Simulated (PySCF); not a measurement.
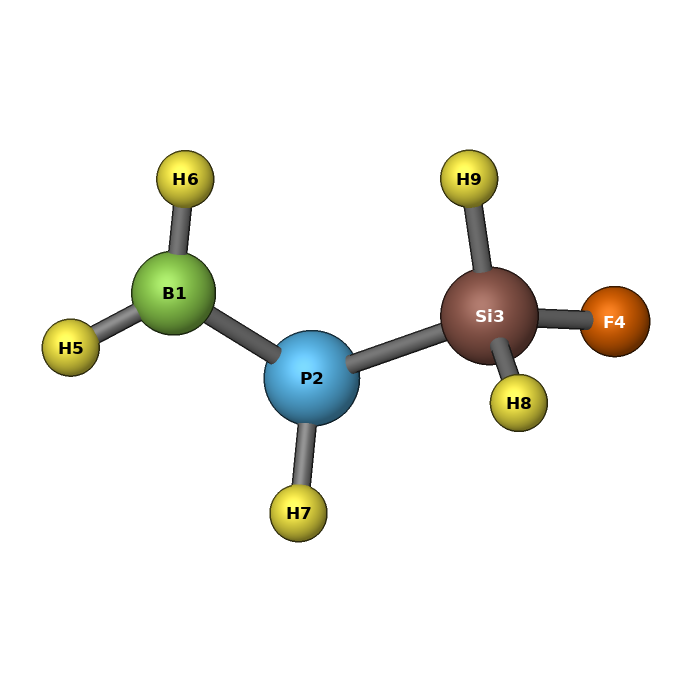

The questions are on isotropic NMR shieldings of the H atoms. The computed structure is the end point of a PBE0-D3(BJ)/def2-SVP optimisation. No frequency run is at hand to confirm it as a minimum. Method: GIAO PBE0/pcSseg-1 NMR shielding, non-relativistic, IEF-PCM chloroform (PySCF 2.14.0).

List the isotropic NMR shieldings of the H atoms.

```
atom  σ (ppm)
  H5    23.19
  H6    23.26
  H7    26.59
  H8    25.51
  H9    25.47
```

Time and hardware: the PBE0/pcSseg-1 NMR shielding run behind this (9 atoms in its input) took 9.8 s (wall time) on one thread of Arm Neoverse N1, with a peak memory of 0.51 GiB. The host was shared, so the time is rough.
